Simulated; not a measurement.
# Loss of CO: C2H3O2 → CH3O + CO

Species: C2H3O2 `CO[C]=O`, doublet; CH3O `C[O]`, doublet; CO (carbon monoxide), singlet. 

Shapes, held fixed at every level: PBE0-D4/def2-TZVP. Flexible molecules stand in one conformer, not always the lowest. Programs: an electronic-structure code. The zero-point and thermal change to 298 K, harmonic and unscaled (PBE0-D4/def2-TZVP), is -16.3 kJ/mol.

```json
{"level": "HF/def2-SVP", "kind": "Hartree–Fock", "ΔH(298 K) (kJ/mol)": "-11.4", "less CCSD(T)/CBS estimate": "-80.4", "core time (sum over the molecules)": "–"}
{"level": "SPW92/def2-TZVPP", "kind": "LDA", "ΔH(298 K) (kJ/mol)": "+174.6", "less CCSD(T)/CBS estimate": "+105.6", "core time (sum over the molecules)": "6.3 s"}
{"level": "r2SCAN-D4/def2-TZVPP", "kind": "meta-GGA", "ΔH(298 K) (kJ/mol)": "+97.1", "less CCSD(T)/CBS estimate": "+28.1", "core time (sum over the molecules)": "35 s"}
{"level": "BHLYP-D4/def2-TZVPP", "kind": "global hybrid", "ΔH(298 K) (kJ/mol)": "+55.8", "less CCSD(T)/CBS estimate": "-13.2", "core time (sum over the molecules)": "20 s"}
{"level": "B2PLYP/def2-TZVPP", "kind": "double hybrid", "ΔH(298 K) (kJ/mol)": "+71.3", "less CCSD(T)/CBS estimate": "+2.3", "core time (sum over the molecules)": "26 s"}
{"level": "CCSD(T)/def2-SVP", "kind": "coupled cluster or CI", "ΔH(298 K) (kJ/mol)": "+58.4", "less CCSD(T)/CBS estimate": "-10.6", "core time (sum over the molecules)": "26 s"}
{"level": "CCSD(T)/def2-TZVPP", "kind": "coupled cluster or CI", "ΔH(298 K) (kJ/mol)": "+59.9", "less CCSD(T)/CBS estimate": "-9.1", "core time (sum over the molecules)": "9 min"}
{"level": "CCSD(T)/CBS estimate", "kind": "coupled cluster or CI", "ΔH(298 K) (kJ/mol)": "+69.0", "less CCSD(T)/CBS estimate": "0.0", "core time (sum over the molecules)": "10 min"}
```

The highest level, CCSD(T)/CBS estimate, gives ΔH(298 K) = +69.0 kJ/mol; the levels span -11.4 to +174.6. They disagree on the sign: 7 of 8 are positive. The column of differences is taken from that level and isn't an error. No measured value is set beside it here. Open shells run unrestricted unless RO is named. The CBS estimate extrapolates MP2 from def2-TZVPP and def2-QZVPP and adds CCSD(T) − MP2 in the triple-zeta set, cores frozen. Core time is wall time times threads, on shared x86 and Arm servers, and rough.

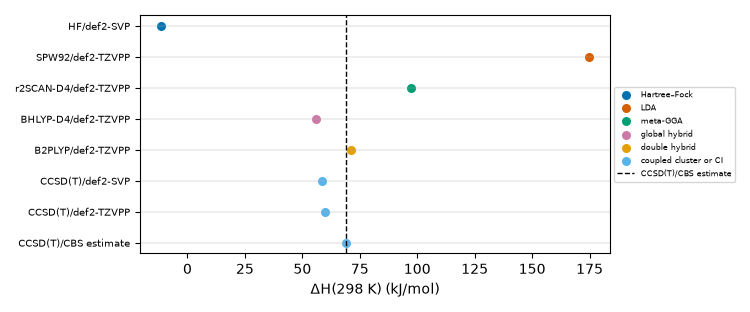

The values of the table, level by level.

Timing: 21 of the runs behind this (inputs of 2 to 7 atoms) took 0.15 s to 4.3 min of wall time each (median 3.2 s), on 2 threads (processor not recorded). For example: CCSD(T)/def2-SVP single point (3 runs), 0.15 to 12 s each; BHLYP-D4/def2-TZVPP single point (3 runs), 0.25 to 6.5 s each; r2SCAN-D4/def2-TZVPP single point (3 runs), 0.7 to 11 s each; CCSD(T)/def2-TZVPP single point (3 runs), 0.35 s to 4.3 min each; PBE0-D4/def2-TZVP vibrational analysis (3 runs), 2.5 s to 2.5 min each. Each time covers all that its run computed. The program was a development build.
